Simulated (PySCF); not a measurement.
# Run report: C2H3O (charge +1), single-point calculation

- system: C2H3O, charge +1
- method: CAM-B3LYP/def2-TZVP, RKS (PySCF 2.14.0)

The geometry is that of the parent species in another charge or spin state. The geometry comes from this level: PBE0-D4/def2-TZVP.

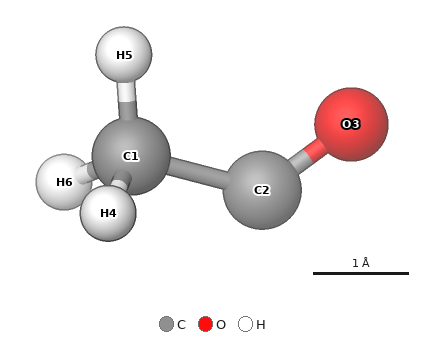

*The input geometry (ball-and-stick view, seen at a tilt; atoms are numbered from 1 in the order of the input).*

Input file (job.py):
```python
from pyscf import gto, dft

mol = gto.M(
    atom='''
C       -0.150600       0.360900      -0.246200
C       -0.095300      -0.937800       0.496900
O        0.811800      -1.439800       1.050900
H       -0.929700       0.983800       0.196900
H        0.814100       0.875700      -0.222400
H       -0.450200       0.157100      -1.276100
''',
    charge=1,
    max_memory=1860,
    verbose=3,
    basis='def2-tzvp',
)

mf = dft.RKS(mol, xc='cam-b3lyp')
mf.grids.level = 5
mf.conv_tol = 1e-10
mf.kernel()
if not mf.converged:
    mf = mf.newton().run(mf.mo_coeff, mf.mo_occ)

e_final = mf.e_tot
print('E = %.10f Eh' % e_final)
```

Launch command:
```bash
OMP_NUM_THREADS=1 python job.py
```

Log:
```
converged SCF energy = -152.857285149612
E = -152.8572851496 Eh
```

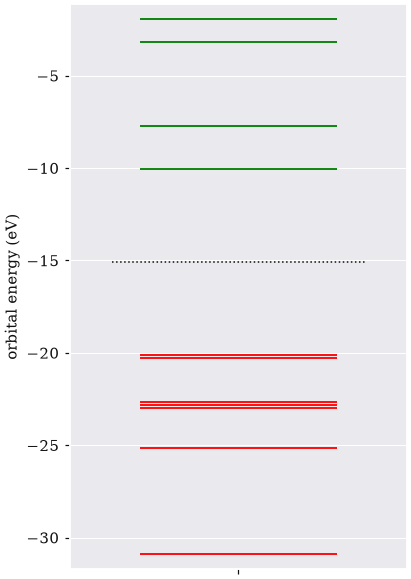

*Orbital energies near the frontier; the dotted line parts filled from empty levels, and levels within 0.02 eV of each other stand side by side.*

Highest filled −20.13 eV, lowest empty −10.06 eV, 10.07 eV apart.

Summary:

```csv
quantity,value
outcome,converged
total energy,−152.857285 hartree
basis functions,111
HOMO,−20.13 eV
LUMO,−10.06 eV
hardware,"1 thread of Intel Xeon @ 2.70GHz, 189 GiB of memory available, shared host"
wall time,35 s
peak memory,0.57 GiB
```

Also noted for this run: dipole of an ion depends on the origin.
